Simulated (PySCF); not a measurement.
# Run report: BHF$_{3}$ (charge +1), geometry relaxation

The run: geometry relaxation of BHF$_{3}$, charge +1. Method and program: PBE0-D3(BJ)/def2-SVP geometry optimisation, gas phase (PySCF 2.14.0).

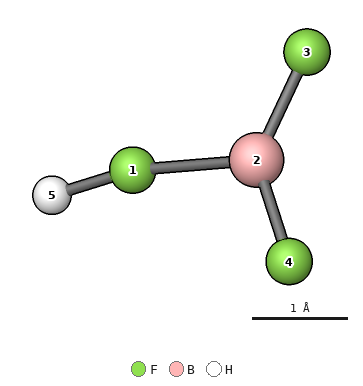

Figure 1. The structure as given in the input (ball-and-stick view, seen at a tilt; atoms are numbered from 1 in the order of the input). Bond lengths as drawn: B–F 1.26 to 1.49 Å and F–H 0.97 Å.

## Summary

| quantity | value |
| --- | --- |
| outcome | converged |
| total energy | −324.186103 hartree |
| point group | Cs |
| hardware | 1 CPU thread, shared host |
| wall time | 25 s |
| peak memory | 0.3 GiB |

## Input file
```
{"job": {"xc": "PBE0", "basis": "def2-SVP", "d3": "d3bj", "grid": 1, "kind": "geom"}, "charge": 1, "multiplicity": 1}
F      1.189112    -0.308475    -0.322674
B     -0.209903     0.096824    -0.029162
F     -1.008993    -0.872207     0.044329
F     -0.350000     1.343154     0.093747
H      2.141522    -0.369987    -0.505885
```

The first line tells a small driver script what to run in PySCF; the rest is the geometry in Å.

Command:
```bash
OMP_NUM_THREADS=1 python <driver script> task.json out
```

## The program's output
```
step   0  E = -324.17591610  max force = 0.020074
step   1  E = -324.18192362  max force = 0.015243
step   2  E = -324.18333273  max force = 0.009445
step   3  E = -324.18261187  max force = 0.024136
step   4  E = -324.18547382  max force = 0.010682
step   5  E = -324.18237305  max force = 0.023689
step   6  E = -324.18549786  max force = 0.008388
step   7  E = -324.18600370  max force = 0.002142
step   8  E = -324.18610961  max force = 0.000662
step   9  E = -324.18612480  max force = 0.000643
step  10  E = -324.18590322  max force = 0.003710
step  11  E = -324.18601432  max force = 0.002532
step  12  E = -324.18604222  max force = 0.001157
step  13  E = -324.18605612  max force = 0.000561
step  14  E = -324.18608172  max force = 0.000815
step  15  E = -324.18609647  max force = 0.000703
step  16  E = -324.18610291  max force = 0.000584
step  17  E = -324.18610323  max force = 0.000601
optimisation converged
```

## Trajectory as extended XYZ (Å, eV, eV/Å), 18 frames, from step=0 to step=17
```
5
Properties=species:S:1:pos:R:3:forces:R:3 step=0 energy=-8821.27599
F     1.1891   -0.3085   -0.3227    1.0323  -0.6648  -0.2439
B    -0.2099    0.0968   -0.0292   -0.7038   0.5096   0.1661
F    -1.0090   -0.8722    0.0443    0.1134  -0.3708  -0.0626
F    -0.3500    1.3432    0.0938    0.1718   0.2555   0.0051
H     2.1415   -0.3700   -0.5059   -0.6137   0.2705   0.1354
5
Properties=species:S:1:pos:R:3:forces:R:3 step=1 energy=-8821.43946
F     1.1977   -0.4134   -0.3322   -0.0983  -0.7838  -0.0315
B    -0.2364    0.0617   -0.0277    0.2133   0.3718  -0.0104
F    -1.0168   -0.9202    0.0364    0.0335  -0.1000  -0.0210
F    -0.2880    1.3159    0.0853   -0.1042   0.1026   0.0250
H     2.1048   -0.1545   -0.4817   -0.0443   0.4094   0.0379
5
Properties=species:S:1:pos:R:3:forces:R:3 step=2 energy=-8821.47781
F     1.1887   -0.4509   -0.3308    0.0841  -0.4857  -0.0451
B    -0.2290    0.0705   -0.0273    0.1907   0.1657  -0.0530
F    -0.9920   -0.9263    0.0274   -0.1741   0.0092   0.0470
F    -0.2846    1.3261    0.0835   -0.0163  -0.0522   0.0085
H     2.0782   -0.1300   -0.4727   -0.0844   0.3630   0.0426
5
Properties=species:S:1:pos:R:3:forces:R:3 step=3 energy=-8821.45819
F     1.2043   -0.6063   -0.3426    0.1013   1.2411   0.0055
B    -0.1686    0.0403   -0.0678   -0.4085  -0.9706   0.3314
F    -0.9785   -0.9218    0.0307   -0.3335   0.2989  -0.0621
F    -0.1700    1.2976    0.0665    0.2732  -0.1429  -0.1916
H     1.8741    0.0796   -0.4068    0.3675  -0.4266  -0.0832
5
Properties=species:S:1:pos:R:3:forces:R:3 step=4 energy=-8821.53607
F     1.2041   -0.5341   -0.3270    0.0403   0.0469   0.1106
B    -0.1926    0.0327   -0.0026   -0.1328  -0.1402  -0.5493
F    -1.0244   -0.9129    0.0095    0.0489   0.0981   0.2119
F    -0.2116    1.2949    0.0483    0.1139  -0.0066   0.2021
H     1.9858    0.0089   -0.4483   -0.0703   0.0019   0.0246
5
Properties=species:S:1:pos:R:3:forces:R:3 step=5 energy=-8821.45169
F     1.1869   -0.4926   -0.3437    0.0880  -0.4203  -0.3343
B    -0.2341    0.0554   -0.1230    0.4220   0.0900   1.2181
F    -1.0155   -0.9107    0.0652   -0.1985  -0.0677  -0.4537
F    -0.2141    1.2978    0.1042   -0.1702   0.1687  -0.4540
H     2.0380   -0.0605   -0.4226   -0.1413   0.2294   0.0239
5
Properties=species:S:1:pos:R:3:forces:R:3 step=6 energy=-8821.53672
F     1.2019   -0.5194   -0.3370   -0.0514  -0.2069  -0.1118
B    -0.2096    0.0342   -0.0695    0.1296   0.0614   0.4313
F    -1.0360   -0.9072    0.0425    0.0242  -0.0295  -0.1942
F    -0.2018    1.2893    0.0756   -0.0126   0.0681  -0.1576
H     2.0068   -0.0075   -0.4316   -0.0898   0.1070   0.0322
5
Properties=species:S:1:pos:R:3:forces:R:3 step=7 energy=-8821.55049
F     1.2026   -0.5338   -0.3335   -0.0487  -0.1054  -0.0274
B    -0.1999    0.0299   -0.0488    0.0318   0.0293   0.1101
F    -1.0391   -0.9036    0.0301    0.0362   0.0023  -0.0730
F    -0.1892    1.2888    0.0641    0.0207   0.0225  -0.0321
H     1.9870    0.0081   -0.4318   -0.0400   0.0513   0.0224
5
Properties=species:S:1:pos:R:3:forces:R:3 step=8 energy=-8821.55337
F     1.1984   -0.5540   -0.3280   -0.0062   0.0223   0.0084
B    -0.1927    0.0305   -0.0430   -0.0164  -0.0310  -0.0340
F    -1.0456   -0.8915    0.0133   -0.0099   0.0208  -0.0079
F    -0.1639    1.2905    0.0589    0.0256   0.0097   0.0244
H     1.9651    0.0140   -0.4211    0.0069  -0.0217   0.0091
5
Properties=species:S:1:pos:R:3:forces:R:3 step=9 energy=-8821.55378
F     1.1944   -0.5621   -0.3240   -0.0041   0.0187   0.0028
B    -0.1922    0.0341   -0.0455   -0.0140  -0.0133  -0.0330
F    -1.0555   -0.8785    0.0032   -0.0064   0.0178  -0.0066
F    -0.1496    1.2935    0.0601    0.0173   0.0038   0.0268
H     1.9641    0.0024   -0.4137    0.0072  -0.0270   0.0100
5
Properties=species:S:1:pos:R:3:forces:R:3 step=10 energy=-8821.54775
F     1.1141   -0.6788   -0.2759    0.0820  -0.0782  -0.0574
B    -0.1830    0.1030   -0.0803    0.1367   0.1908   0.0247
F    -1.1785   -0.6578   -0.1484   -0.1398  -0.1005   0.0017
F     0.0599    1.3326    0.0994   -0.1389   0.0206   0.0070
H     1.9488   -0.2095   -0.3148    0.0599  -0.0327   0.0241
5
Properties=species:S:1:pos:R:3:forces:R:3 step=11 energy=-8821.55078
F     1.1220   -0.6696   -0.2773    0.0464  -0.0324  -0.0473
B    -0.1855    0.1034   -0.0803    0.0552   0.1302   0.0245
F    -1.1726   -0.6717   -0.1448   -0.0276  -0.0470   0.0076
F     0.0348    1.3372    0.0990   -0.0893  -0.0367  -0.0112
H     1.9625   -0.2099   -0.3165    0.0153  -0.0140   0.0265
5
Properties=species:S:1:pos:R:3:forces:R:3 step=12 energy=-8821.55154
F     1.1181   -0.6764   -0.2769    0.0130   0.0236  -0.0270
B    -0.1851    0.1144   -0.0834   -0.0308   0.0175   0.0180
F    -1.1784   -0.6551   -0.1528    0.0595   0.0041   0.0017
F     0.0346    1.3469    0.1002   -0.0208  -0.0403  -0.0197
H     1.9720   -0.2404   -0.3070   -0.0209  -0.0048   0.0270
5
Properties=species:S:1:pos:R:3:forces:R:3 step=13 energy=-8821.55192
F     1.1202   -0.6733   -0.2802    0.0098   0.0289  -0.0221
B    -0.1853    0.1124   -0.0824   -0.0169  -0.0101   0.0071
F    -1.1736   -0.6632   -0.1445    0.0236  -0.0170   0.0042
F     0.0288    1.3459    0.0954   -0.0136  -0.0008  -0.0106
H     1.9711   -0.2324   -0.3082   -0.0028  -0.0010   0.0214
5
Properties=species:S:1:pos:R:3:forces:R:3 step=14 energy=-8821.55261
F     1.1245   -0.6660   -0.2885    0.0067   0.0293  -0.0140
B    -0.1863    0.1078   -0.0810    0.0052  -0.0375  -0.0010
F    -1.1652   -0.6799   -0.1250   -0.0110  -0.0386   0.0049
F     0.0177    1.3439    0.0844   -0.0157   0.0419   0.0003
H     1.9705   -0.2163   -0.3098    0.0148   0.0048   0.0097
5
Properties=species:S:1:pos:R:3:forces:R:3 step=15 energy=-8821.55301
F     1.1268   -0.6618   -0.2939    0.0079   0.0289  -0.0081
B    -0.1870    0.1051   -0.0805    0.0100  -0.0295  -0.0018
F    -1.1614   -0.6886   -0.1132   -0.0060  -0.0361   0.0036
F     0.0120    1.3432    0.0776   -0.0237   0.0319   0.0032
H     1.9709   -0.2084   -0.3100    0.0118   0.0048   0.0031
5
Properties=species:S:1:pos:R:3:forces:R:3 step=16 energy=-8821.55319
F     1.1278   -0.6599   -0.2967    0.0105   0.0279  -0.0045
B    -0.1874    0.1037   -0.0803    0.0067  -0.0107  -0.0008
F    -1.1603   -0.6923   -0.1072    0.0092  -0.0289   0.0021
F     0.0095    1.3431    0.0740   -0.0300   0.0083   0.0032
H     1.9716   -0.2053   -0.3097    0.0037   0.0034  -0.0001
5
Properties=species:S:1:pos:R:3:forces:R:3 step=17 energy=-8821.55320
F     1.1279   -0.6597   -0.2970    0.0122   0.0273  -0.0040
B    -0.1873    0.1036   -0.0803    0.0032  -0.0039  -0.0001
F    -1.1605   -0.6924   -0.1066    0.0147  -0.0268   0.0018
F     0.0094    1.3431    0.0736   -0.0309   0.0008   0.0027
H     1.9718   -0.2052   -0.3096    0.0009   0.0027  -0.0003
```

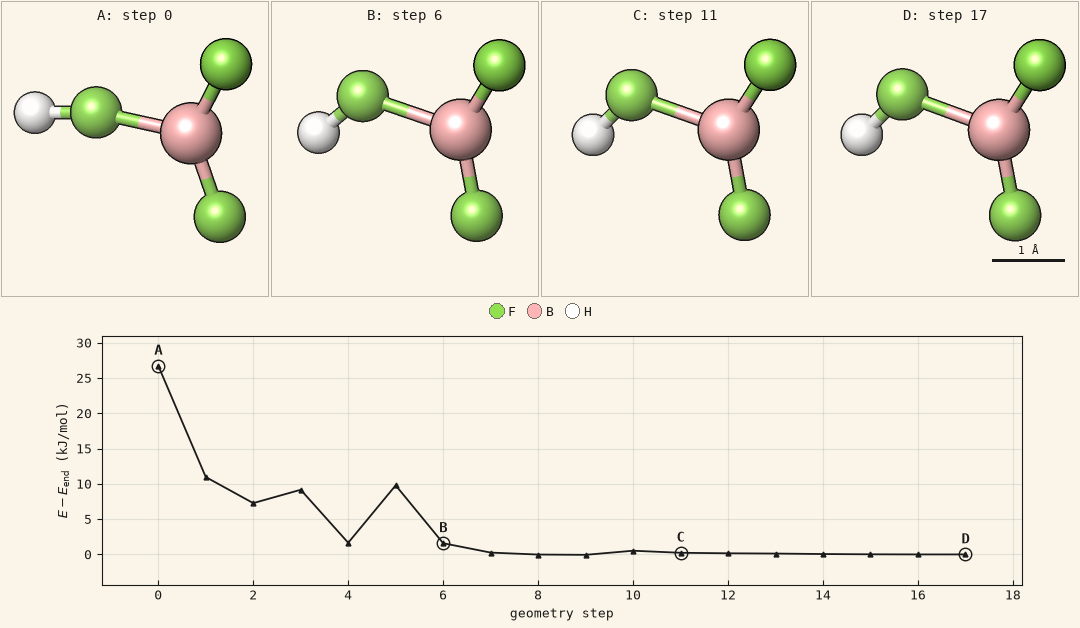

Figure 2. Frames of the relaxation (ball-and-stick view, seen at a tilt) above the curves, on which the letters mark them (steps are counted from 0).

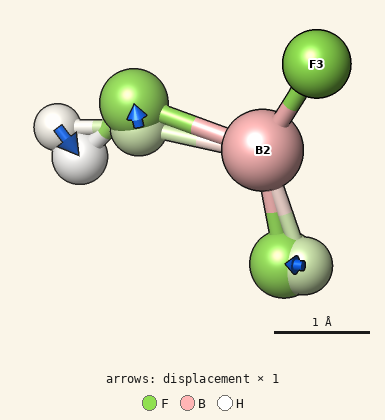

Figure 3. Start (faint) and end (solid) with the displacements as blue arrows, at true length (ball-and-stick view, seen at a tilt). The two geometries are laid on each other by the best rigid fit. Over 17 geometry steps the energy falls by 26.7 kJ/mol. Largest force component: 1 eV/Å at the start, 0.031 eV/Å at the end. The largest move after the best rigid fit is that of H5, 0.39 Å. Largest moves by element: H 0.39 Å, F 0.27 Å, B 0.06 Å. Among the contacts that change: F1–B2 1.486 → 1.536 Å, F1–H5 0.972 → 0.959 Å. Among the angles that change: B2–F1–H5 167.8° → 121.3°, F3–B2–F4 133.3° → 138.0°, F1–B2–F3 113.5° → 110.2°. (Atoms are counted from 1 in the order of the input.)

Hardware used: one thread of Arm Neoverse N1. The machine was shared with other jobs.
